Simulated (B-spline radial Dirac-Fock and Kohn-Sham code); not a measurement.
Astatine (Z = 85). The calculation used a Dirac–Hartree–Slater potential of the neutral atom, no hole, surface-current nucleus (a radial B-spline solver).

Before looking at the plot, say what to expect. Its caption: Total internal conversion coefficients against transition energy, at the marked points and joined by straight lines (also across edges). The total sums all shells and leaves out internal pair formation.

E3 goes from 3.27 × 10⁷ at 11.5 keV to 0.00437 at 1970 keV; M4 goes from 6.98 × 10¹⁰ at 11.5 keV to 0.0240 at 1970 keV; E5 goes from 2.96 × 10¹² at 11.5 keV to 0.0125 at 1970 keV.

The computed plot:

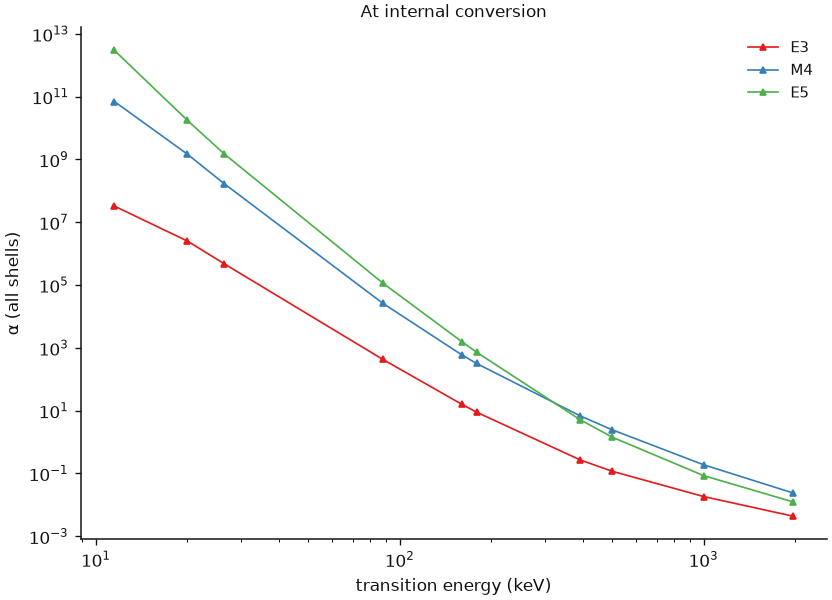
